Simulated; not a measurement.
**Run report: Al₂GaP₃, geometry relaxation**

The run: geometry relaxation of Al₂GaP₃ (P6₃mc, 12 atoms in the cell). Method and program: DFT PBE, scalar-relativistic, plane waves, PAW, no spin polarisation.

The structure was made by a generator, so it may or may not be a known phase. Figures and captions count atoms from 1; the log counts them from 0 in places.

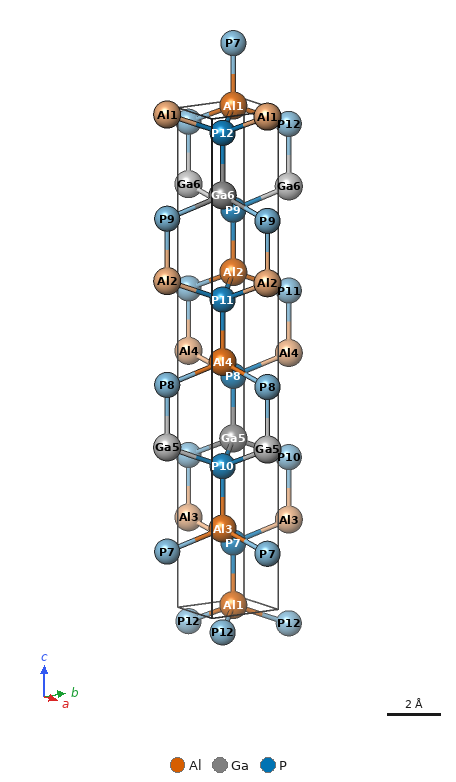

**Figure 1.** The starting structure (ball-and-stick view of the cell of the calculation, seen slightly off an axis; neighbours outside the cell are drawn fainter; atoms are numbered from 1 in the order of the input). Near neighbours in the crystal (not all of them lie inside the picture): Al has 4 P at 2.38 to 2.39 Å; Ga has 4 P at 2.39 Å; P has 4 Al at 2.38 to 2.39 Å; P has 3 Al at 2.38 Å and 1 Ga at 2.39 Å; P has 1 Al at 2.39 Å and 3 Ga at 2.39 Å.

The input
```yaml
crystal:
  lattice:
    - [3.88588016, 0.0, 0.0]
    - [-1.94294008, 3.3652709346, 0.0]
    - [0.0, 0.0, 19.1645583]
  atoms:
    - { symbol: Al, position: [0.3333333333, 0.6666666667, 2.1e-05] }
    - { symbol: Al, position: [0.3333333333, 0.6666666667, 0.66649] }
    - { symbol: Al, position: [0.6666666667, 0.3333333333, 0.16649] }
    - { symbol: Al, position: [0.6666666667, 0.3333333333, 0.500021] }
    - { symbol: Ga, position: [0.3333333333, 0.6666666667, 0.333665] }
    - { symbol: Ga, position: [0.6666666667, 0.3333333333, 0.833665] }
    - { symbol: P, position: [0.3333333333, 0.6666666667, 0.124874] }
    - { symbol: P, position: [0.3333333333, 0.6666666667, 0.458616] }
    - { symbol: P, position: [0.3333333333, 0.6666666667, 0.791333] }
    - { symbol: P, position: [0.6666666667, 0.3333333333, 0.291333] }
    - { symbol: P, position: [0.6666666667, 0.3333333333, 0.624874] }
    - { symbol: P, position: [0.6666666667, 0.3333333333, 0.958616] }
basis:
  ecutwfc: 420
kpoints:
  mp_grid: { grid: [12, 12, 2] }
hamiltonian:
  xc: pbe
scf:
  occupations: { method: fixed }
output:
  forces: true
  stress: true
  eigenvalues: true
relax:
  adjacent_minimum: "off"
  f_tol: 0.001
  max_steps: 60
  cell: { stress_tol: 0.01 }
```

Run on 4 threads of Arm Neoverse V1, 24 GiB of memory available, shared host.

Launch command:
```bash
dft run input.yaml --threads 4 --pin off --max-ram 8192MiB --backend cpu --events-out ev --progress --plain --runs-dir out
```

Log
```
Engine: dft, aarch64-unknown-linux-gnu
Pseudopotentials: kind: paw
Pseudopotential: Al, paw, valence charge 3, recommended cutoff 420 eV (normal), Al.paw
Pseudopotential: Ga, paw, valence charge 13, recommended cutoff 420 eV (normal), Ga.paw
Pseudopotential: P, paw, valence charge 5, recommended cutoff 420 eV (normal), P.paw
Functional definition: PBE
  parameter kappa = 0.804
  parameter beta = 0.06672455060314922
  exchange = pbe_x(kappa = kappa, mu = beta*pi^2/3)
  correlation = pbe_c(beta = beta)
Crystal: 12 atoms, lattice volume = 250.616 Å³
Basis set: ecut = 420 eV, 4961 PW (Γ), exchange–correlation on 54×54×270 points (8 copies of the dense FFT grid, shifted against one another)
Bands: 46, of which v1, the nominal top of the filled ones, is band 34 counted from 1 (33 counted from 0)
Symmetry: 12 space group operations
Space group: P63mc (ITA 186), of the structure as read, at distance tolerance 6.3e-5 Å
k-points: 38 of 288
Non-local potential: Al, projectors of the file, l = 0: 2, l = 1: 2, l = 2: 1
Non-local potential: Ga, projectors of the file, l = 0: 2, l = 1: 2, l = 2: 3, l = 3: 1
Non-local potential: P, projectors of the file, l = 0: 2, l = 1: 2, l = 2: 2
PAW form: soft (Blöchl's): semilocal exchange-correlation on the pseudo side does not see the compensation charge
PAW one-centre angular grid: Al, 110 points (default); XC on 64 Gauss nodes
PAW one-centre angular grid: Ga, 590 points (default); XC on 64 Gauss nodes
PAW one-centre angular grid: P, 110 points (default); XC on 64 Gauss nodes
Initial density: superposition of atomic densities (neutral atoms: chi_scale 0, normalization atom), corrected by the library's trained network
Initial wavefunctions: pseudopotential atomic-orbital guess
Functional: x = pbe(κ = 0.804, μ = 0.2195149727645171), c = pbe(β = 0.06672455060314922)
SCF iter   1: F=—  HF=-14256.812090 eV  |F-HF|=—  |Δ(HF+E_count)|=         —  Δρ=1.24e-3  dr2=8.28e-3  ethr=1.77e-3  ⟨swp⟩=6.1  Hψ=7124  notcnv=0  defer=368
preconditioner: auto → Resta (q_TF=auto, 2.195 Å⁻¹)  ε∞=3.9  [insulator: Δε(μ)=1.517 eV  Ē_g=11.296 eV  n_scr=54 (ndim 8)  ℏωp=19.3 eV  f_vac=0.001  ε∞_Penn≈3.9]
SCF iter   2: F=—  HF=-14256.809938 eV  |F-HF|=—  |Δ(HF+E_count)|=   2.15e-3  Δρ=5.65e-4  dr2=1.32e-3  ethr=1.22e-5  ⟨swp⟩=3.4  Hψ=3478  notcnv=0  defer=379
SCF iter   3: F=—  HF=-14256.810148 eV  |F-HF|=—  |Δ(HF+E_count)|=   2.11e-4  Δρ=2.05e-4  dr2=1.46e-4  ethr=1.94e-6  ⟨swp⟩=2.0  Hψ=2904  notcnv=0  defer=379
SCF iter   4: F=—  HF=-14256.810183 eV  |F-HF|=—  |Δ(HF+E_count)|=   3.50e-5  Δρ=9.37e-5  dr2=2.93e-5  ethr=2.14e-7  ⟨swp⟩=2.0  Hψ=2827  notcnv=0  defer=378
SCF iter   5: F=—  HF=-14256.810125 eV  |F-HF|=—  |Δ(HF+E_count)|=   5.79e-5  Δρ=2.78e-5  dr2=2.00e-6  ethr=4.30e-8  ⟨swp⟩=2.0  Hψ=2837  notcnv=0  defer=378
SCF iter   6: F=—  HF=-14256.810128 eV  |F-HF|=—  |Δ(HF+E_count)|=   2.21e-6  Δρ=8.96e-6  dr2=2.04e-7  ethr=2.95e-9  ⟨swp⟩=2.0  Hψ=2827  notcnv=0  defer=378
SCF iter   7: F=-14256.810128 eV  HF=-14256.810128 eV  |F-HF|=1.11e-8  |Δ(HF+E_count)|=   3.45e-7  Δρ=1.70e-6  dr2=1.06e-8  ethr=1.47e-10  ⟨swp⟩=17.3  Hψ=11670  notcnv=0
SCF 1 converged in 7 iterations: F = -14256.810128 eV  dr2 = 1.06e-8
  greatest PAW one-centre occupation: 0.994 electrons in one spin orbital (limit 2), on the Ga atom at site 4 (counted from 0), in its partial waves of l = 2
relax step   1: F+E_penalty+E_count = -14256.81012787 eV  Δ(F+E_penalty+E_count) = +0.000e0 eV  max|allowed force component| = 1.023e-3 eV/Å  Δτ_max = 0.0000 Å  P = +0.002 GPa  Ω = 250.616 Å³  (7 SCF iters, dr2 threshold 1.00e-7 eV, accepted)
Crystal: 12 atoms, lattice volume = 250.622 Å³
Initial density: handed on by an earlier stage of this run
Initial wavefunctions: those handed on with the density
iter 1 solved again at ethr=7.99e-11 eV; its pass at ethr=3.10e-3 eV (dr2=5.43e-8 eV) is discarded
SCF iter   1: F=—  HF=-14256.810238 eV  |F-HF|=—  |Δ(HF+E_count)|=         —  Δρ=4.87e-6  dr2=8.56e-8  ethr=7.99e-11  ⟨swp⟩=3.0  Hψ=6821  notcnv=0
preconditioner: auto → Resta (q_TF=auto, 2.195 Å⁻¹)  ε∞=4.0  [insulator: Δε(μ)=1.522 eV  Ē_g=11.249 eV  n_scr=54 (ndim 8)  ℏωp=19.3 eV  f_vac=0.000  ε∞_Penn≈4.0]
SCF iter   2: F=—  HF=-14256.810127 eV  |F-HF|=—  |Δ(HF+E_count)|=   1.11e-4  Δρ=2.59e-6  dr2=2.00e-8  ethr=7.99e-11  ⟨swp⟩=2.0  Hψ=2454  notcnv=0
SCF iter   3: F=—  HF=-14256.810127 eV  |F-HF|=—  |Δ(HF+E_count)|=   5.27e-9  Δρ=8.54e-7  dr2=2.19e-9  ethr=2.95e-11  ⟨swp⟩=2.7  Hψ=2937  notcnv=0
SCF iter   4: F=—  HF=-14256.810127 eV  |F-HF|=—  |Δ(HF+E_count)|=   1.56e-9  Δρ=4.27e-7  dr2=4.28e-10  ethr=3.22e-12  ⟨swp⟩=2.0  Hψ=2817  notcnv=0
SCF iter   5: F=-14256.810127 eV  HF=-14256.810127 eV  |F-HF|=1.04e-10  |Δ(HF+E_count)|=  8.37e-11  Δρ=1.45e-7  dr2=6.28e-11  ethr=1.00e-12  ⟨swp⟩=6.7  Hψ=9149  notcnv=0
SCF 2 converged in 5 iterations: F = -14256.810127 eV  dr2 = 6.28e-11
  greatest PAW one-centre occupation: 0.994 electrons in one spin orbital (limit 2), on the Ga atom at site 5 (counted from 0), in its partial waves of l = 2
relax step   2: F+E_penalty+E_count = -14256.81012685 eV  Δ(F+E_penalty+E_count) = +1.019e-6 eV  max|allowed force component| = 2.830e-4 eV/Å  Δτ_max = 0.0001 Å  P = +0.000 GPa  Ω = 250.622 Å³  energy of the carried Pulay correction = -1.228e-6 eV  (5 SCF iters, dr2 threshold 6.54e-11 eV, accepted)
Initial wavefunctions: pseudopotential atomic-orbital guess (no wavefunctions were taken with the density)
iter 1 solved again at ethr=1.50e-7 eV; its pass at ethr=3.10e-3 eV (dr2=1.02e-4 eV) is discarded
SCF iter   1: F=—  HF=-14256.810201 eV  |F-HF|=—  |Δ(HF+E_count)|=         —  Δρ=9.62e-7  dr2=1.97e-9  ethr=1.50e-7  ⟨swp⟩=4.4  Hψ=12239  notcnv=0  defer=379
eigensolver tolerance schedule: the retry pair's looser diagonalisation over-reported the residual by 51658.94 of it (diagonalisation noise at an unbounded share of the residual, at the tolerance the schedule requests for it); recorded, not acted on — ethr = c·dr2/N_el stays at c = 1.0e-1
preconditioner: auto → Resta (q_TF=auto, 2.195 Å⁻¹)  ε∞=3.9  [insulator: Δε(μ)=1.522 eV  Ē_g=11.295 eV  n_scr=54 (ndim 8)  ℏωp=19.3 eV  f_vac=0.000  ε∞_Penn≈3.9]
SCF iter   2: F=—  HF=-14256.810128 eV  |F-HF|=—  |Δ(HF+E_count)|=   7.31e-5  Δρ=4.67e-7  dr2=6.85e-10  ethr=2.90e-12  ⟨swp⟩=4.9  Hψ=4583  notcnv=0  defer=379
SCF iter   3: F=—  HF=-14256.810128 eV  |F-HF|=—  |Δ(HF+E_count)|=  8.37e-11  Δρ=2.96e-7  dr2=2.34e-10  ethr=1.01e-12  ⟨swp⟩=2.1  Hψ=2085  notcnv=0  defer=379
SCF iter   4: F=—  HF=-14256.810128 eV  |F-HF|=—  |Δ(HF+E_count)|=  2.55e-11  Δρ=4.98e-8  dr2=5.23e-12  ethr=1.00e-12  ⟨swp⟩=2.7  Hψ=2473  notcnv=0  defer=379
SCF iter   5: F=-14256.810128 eV  HF=-14256.810128 eV  |F-HF|=5.46e-12  |Δ(HF+E_count)|=  1.64e-11  Δρ=3.71e-8  dr2=3.70e-12  ethr=1.00e-12  ⟨swp⟩=18.6  Hψ=12916  notcnv=0
SCF 3 converged in 5 iterations: F = -14256.810128 eV  dr2 = 3.70e-12
relax step   3: F+E_penalty+E_count = -14256.81012801 eV  Δ(F+E_penalty+E_count) = -1.164e-6 eV  max|allowed force component| = 2.834e-4 eV/Å  Δτ_max = 0.0000 Å  P = +0.000 GPa  Ω = 250.622 Å³  stress off target by 6.00e-4 GPa  SCF on the basis re-selected at this cell (its energy is not comparable with the rows above)  (5 SCF iters)
```

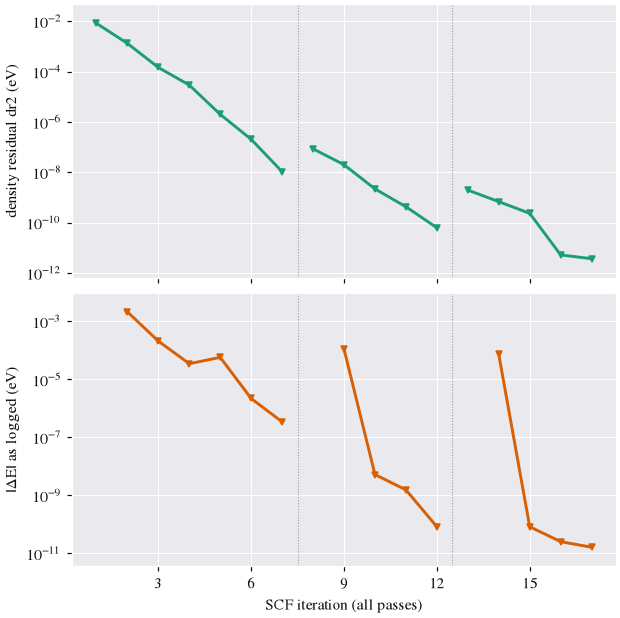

**Figure 2.** Convergence of the self-consistent field: density residual dr2 and size of the energy change against the SCF iteration. The dotted lines part the SCF passes of the relaxation: geometry steps, rejected trials and re-solves on a re-selected basis. The passes take 7, 5 and 5 iterations.

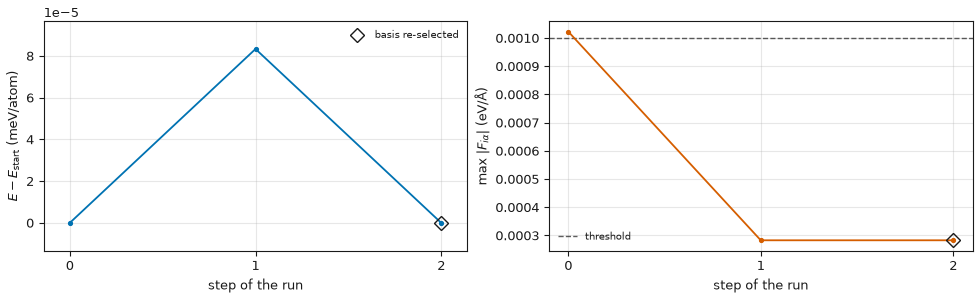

**Figure 3.** Progress of the relaxation, step by step (the first geometry is step 0 here and step 1 in the log). After 1 geometry step the energy has risen by next to nothing (0.0 meV per atom). The largest force component goes from 0.001 to 0.00028 eV/Å. The pressure goes from 0.00 to 0.00 GPa. The atoms keep their places (all moves are under 0.005 Å). The cell stays as it was. The space group stays P6_3mc (No. 186). A last SCF at the same geometry on a re-selected plane-wave basis shifts the energy by next to nothing (0.0 meV per atom). (Atoms are counted from 1 in the order of the input.)

```
basis re-selected at this cell: Δ(F+E_penalty+E_count) = -1.164e-6 eV, ΔP = +0.000 GPa vs the last step (what re-selecting the basis moved, of the pressure what is left beyond the Pulay correction that the steps carried, after the strain that the cell walked since its last selection, with what the two solves' SCF thresholds leave and, on support functions, any second-order correction that the steps lacked; it is no measure of the basis error at this ecutwfc). This SCF's stress stands 6.00e-4 GPa from its target on what of the cell is left free (relax.cell.stress_tol is 1.00e-2 GPa) and its largest allowed force component is 2.83e-4 eV/Å (relax.f_tol is 1.00e-3 eV/Å): within both
SCF converged after 5 iterations
Free energy (F): -14256.810128 eV
Harris-Foulkes:  -14256.810128 eV  (|F-HF|=5.46e-12)
Internal energy: -14256.810128 eV  (E = F + TS)
E sigma→0 (E₀):  -14256.810128 eV
Fermi energy:    5.551319 eV
--- Per-component energies (eV) ---
  E_band       = -134.216662
  E_kinetic    = 743.275845
  E_local      = -6242.415795  (includes V_loc(G=0)·N_el)
  E_nonlocal   = 1095.682315
  E_hartree    = 2874.676212
  E_xc         = -665.579956
  E_vxc        = -595.517173  (∫ρ·V_xc dr)
  E_paw        = -9264.847410  (= ΣΔE_a)
  E_vpaw       = -884.594095  (= ΣTr[D̂ρ^β])
  E_aug_tail   = -0.000209  (compensation charges beyond the density's cutoff)
  E_ewald      = -2797.601131
  E_smearing   = -0.000000  (= −TS)
  E_closure    = 0.000000  (closes the sum)
  Σ components = -14256.810128   (vs F -14256.810128, Δ=0.00e0)
--- Forces (eV/Å), atoms counted from 1 ---
  atom   1  Al     0.00000000     0.00000000    -0.00010567
  atom   2  Al     0.00000000     0.00000000    -0.00028463
  atom   3  Al     0.00000000    -0.00000000    -0.00028463
  atom   4  Al     0.00000000    -0.00000000    -0.00010567
  atom   5  Ga    -0.00000000     0.00000000    -0.00000869
  atom   6  Ga     0.00000000    -0.00000000    -0.00000869
  atom   7  P      0.00000000     0.00000000     0.00019568
  atom   8  P      0.00000000     0.00000000     0.00002249
  atom   9  P      0.00000000     0.00000000     0.00017350
  atom  10  P     -0.00000000    -0.00000000     0.00017350
  atom  11  P     -0.00000000    -0.00000000     0.00019568
  atom  12  P     -0.00000000    -0.00000000     0.00002249
  max |Σ_I F_I| component: 1.46e-5 eV/Å
--- Stress (GPa, compression-positive) ---
        0.000600       0.000000      -0.000000
        0.000000       0.000600      -0.000000
       -0.000000      -0.000000       0.000164
  P = ⅓ Tr σ = 0.0005 GPa (0.005 kbar)
--- Band table (eV; the first three rows and the last of 38) ---
  k-point 0: bands = ["-8.8057", "-8.8057", "-8.7592", "-8.7592", "-8.7592", "-8.7592", "-8.6824", "-8.6824", "-8.6824", "-8.6824", "-6.2672", "-6.0766", "-5.7952", "-5.1948", "-5.0135", "-4.4941", "-0.3519", "0.6767", "1.0662", "3.1967", "3.5704", "4.5047", "4.5047", "4.6582", "4.6582", "4.7814", "4.7814", "5.1111", "5.1111", "5.3617", "5.3617", "5.3852", "5.5513", "5.5513", "7.4062", "7.4180", "8.0962", "8.4113", "8.6487", "9.0275", "9.5657", "9.5657", "9.7520", "9.7520", "9.8910", "9.8910"]
  k-point 1: bands = ["-8.8057", "-8.8057", "-8.7592", "-8.7592", "-8.7592", "-8.7592", "-8.6824", "-8.6824", "-8.6824", "-8.6824", "-6.1987", "-6.1987", "-5.5455", "-5.5455", "-4.6783", "-4.6783", "-0.0175", "-0.0175", "2.0585", "2.0585", "4.5559", "4.5559", "4.5559", "4.5559", "4.6839", "4.6839", "4.9501", "4.9501", "4.9501", "4.9501", "5.4782", "5.4782", "5.4782", "5.4782", "7.4423", "7.4423", "8.3097", "8.3097", "8.8781", "8.8781", "9.6222", "9.6222", "9.6222", "9.6222", "9.9080", "9.9080"]
  k-point 2: bands = ["-8.8058", "-8.8058", "-8.7607", "-8.7607", "-8.7569", "-8.7569", "-8.6837", "-8.6836", "-8.6821", "-8.6821", "-6.1956", "-6.0046", "-5.7303", "-5.1318", "-4.9545", "-4.4403", "-0.3000", "0.6951", "1.0969", "3.1107", "3.4736", "3.9793", "4.1933", "4.2831", "4.3773", "4.5440", "4.6588", "4.8047", "4.9709", "4.9879", "5.0284", "5.2548", "5.3295", "5.4766", "7.8716", "7.9164", "8.4838", "8.7477", "8.9941", "9.3644", "9.4713", "9.5143", "9.6761", "9.7329", "9.9579", "10.1033"]
  k-point 37: bands = ["-8.8276", "-8.8276", "-8.7546", "-8.7546", "-8.7357", "-8.7357", "-8.6875", "-8.6875", "-8.6847", "-8.6847", "-4.0439", "-4.0439", "-3.9878", "-3.9878", "-3.8570", "-3.8570", "-0.5224", "-0.5224", "0.3808", "0.3808", "0.6053", "0.6053", "1.4402", "1.4402", "2.0214", "2.0214", "2.8539", "2.8539", "3.1387", "3.1387", "3.1809", "3.1809", "4.1620", "4.1620", "8.1419", "8.1419", "8.3372", "8.3372", "10.0757", "10.0757", "10.2716", "10.2716", "10.2910", "10.2910", "11.7953", "11.7953"]
--- Relaxed structure (2 steps of the walk, 2 accepted, 1 SCFs on fresh bases) ---
  F+E_penalty+E_count = -14256.81012801 eV   max|allowed force component| = 2.834e-4 eV/Å   (the final SCF, on the basis selected at the relaxed cell)
  cell:  # Å, volume = 250.6217 Å³
    - [3.885882394557693, 0.0, 3.7094582971968434e-36]
    - [-1.9429411972788464, 3.365272869805667, -1.8547291485984217e-36]
    - [1.8294473033434814e-35, 0.0, 19.164997061594082]
  atoms:
    - { symbol: Al, position: [0.33333333333333326, 0.6666666666666665, 1.8927729062330706e-5] }
    - { symbol: Al, position: [0.33333333333333326, 0.6666666666666665, 0.6664918281222202] }
    - { symbol: Al, position: [0.6666666666666665, 0.33333333333333326, 0.16649182812222002] }
    - { symbol: Al, position: [0.6666666666666665, 0.33333333333333326, 0.5000189277290624] }
    - { symbol: Ga, position: [0.33333333333333326, 0.6666666666666665, 0.33366617004199706] }
    - { symbol: Ga, position: [0.6666666666666665, 0.33333333333333326, 0.8336661700419972] }
    - { symbol: P, position: [0.33333333333333326, 0.6666666666666665, 0.12487243746029528] }
    - { symbol: P, position: [0.33333333333333326, 0.6666666666666665, 0.4586129190971653] }
    - { symbol: P, position: [0.33333333333333326, 0.6666666666666665, 0.7913367175492602] }
    - { symbol: P, position: [0.6666666666666665, 0.33333333333333326, 0.2913367175492601] }
    - { symbol: P, position: [0.6666666666666665, 0.33333333333333326, 0.6248724374602954] }
    - { symbol: P, position: [0.6666666666666665, 0.33333333333333326, 0.9586129190971653] }
```

Trajectory as extended XYZ (Å, eV, eV/Å), 3 frames, from step=1 to step=3
```
12
Lattice="3.8859 0.0000 0.0000 -1.9429 3.3653 0.0000 0.0000 0.0000 19.1646" Properties=species:S:1:pos:R:3:forces:R:3 step=1 energy=-14256.81013 pressure_GPa=0.00
Al    0.0000    2.2435    0.0004    0.0000   0.0000  -0.0004
Al    0.0000    2.2435   12.7730    0.0000   0.0000  -0.0004
Al    1.9429    1.1218    3.1907    0.0000   0.0000  -0.0004
Al    1.9429    1.1218    9.5827    0.0000   0.0000  -0.0004
Ga    0.0000    2.2435    6.3945    0.0000   0.0000   0.0001
Ga    1.9429    1.1218   15.9768    0.0000   0.0000   0.0001
P     0.0000    2.2435    2.3932    0.0000   0.0000   0.0001
P     0.0000    2.2435    8.7892    0.0000   0.0000  -0.0005
P     0.0000    2.2435   15.1655    0.0000   0.0000   0.0010
P     1.9429    1.1218    5.5833    0.0000   0.0000   0.0010
P     1.9429    1.1218   11.9754    0.0000   0.0000   0.0001
P     1.9429    1.1218   18.3715    0.0000   0.0000  -0.0005
12
Lattice="3.8859 0.0000 0.0000 -1.9429 3.3653 0.0000 0.0000 0.0000 19.1650" Properties=species:S:1:pos:R:3:forces:R:3 step=2 energy=-14256.81013 pressure_GPa=0.00
Al    0.0000    2.2435    0.0004    0.0000   0.0000  -0.0001
Al    0.0000    2.2435   12.7733    0.0000   0.0000  -0.0003
Al    1.9429    1.1218    3.1908    0.0000   0.0000  -0.0003
Al    1.9429    1.1218    9.5829    0.0000   0.0000  -0.0001
Ga    0.0000    2.2435    6.3947    0.0000   0.0000   0.0000
Ga    1.9429    1.1218   15.9772    0.0000   0.0000   0.0000
P     0.0000    2.2435    2.3932    0.0000   0.0000   0.0002
P     0.0000    2.2435    8.7893    0.0000   0.0000   0.0000
P     0.0000    2.2435   15.1660    0.0000   0.0000   0.0002
P     1.9429    1.1218    5.5835    0.0000   0.0000   0.0002
P     1.9429    1.1218   11.9757    0.0000   0.0000   0.0002
P     1.9429    1.1218   18.3718    0.0000   0.0000   0.0000
12
Lattice="3.8859 0.0000 0.0000 -1.9429 3.3653 0.0000 0.0000 0.0000 19.1650" Properties=species:S:1:pos:R:3:forces:R:3 step=3 energy=-14256.81013 pressure_GPa=0.00
Al    0.0000    2.2435    0.0004    0.0000   0.0000  -0.0001
Al    0.0000    2.2435   12.7733    0.0000   0.0000  -0.0003
Al    1.9429    1.1218    3.1908    0.0000   0.0000  -0.0003
Al    1.9429    1.1218    9.5829    0.0000   0.0000  -0.0001
Ga    0.0000    2.2435    6.3947    0.0000   0.0000   0.0000
Ga    1.9429    1.1218   15.9772    0.0000   0.0000   0.0000
P     0.0000    2.2435    2.3932    0.0000   0.0000   0.0002
P     0.0000    2.2435    8.7893    0.0000   0.0000   0.0000
P     0.0000    2.2435   15.1660    0.0000   0.0000   0.0002
P     1.9429    1.1218    5.5835    0.0000   0.0000   0.0002
P     1.9429    1.1218   11.9757    0.0000   0.0000   0.0002
P     1.9429    1.1218   18.3718    0.0000   0.0000   0.0000
```

Summary

| quantity | value |
| --- | --- |
| outcome | converged |
| space group (tolerance 0.01 Å) | P6₃mc (186) |
| electrons treated | 68 |
| free energy | −14256.8101 eV |
| Fermi energy | 5.551 eV |
| gap on the k-point mesh | 1.52 eV |
| pressure | 0.00 GPa |
| final volume | 250.62 Å³ |
| largest force (length of the vector) at the end | under 0.001 eV/Å |
| final cell | a = 3.886 Å, b = 3.886 Å, c = 19.165 Å, α = 90.00°, β = 90.00°, γ = 120.00° |
| wall time | 37 s (CPU time 2.5 min) |
| peak memory | 0.77 GiB |
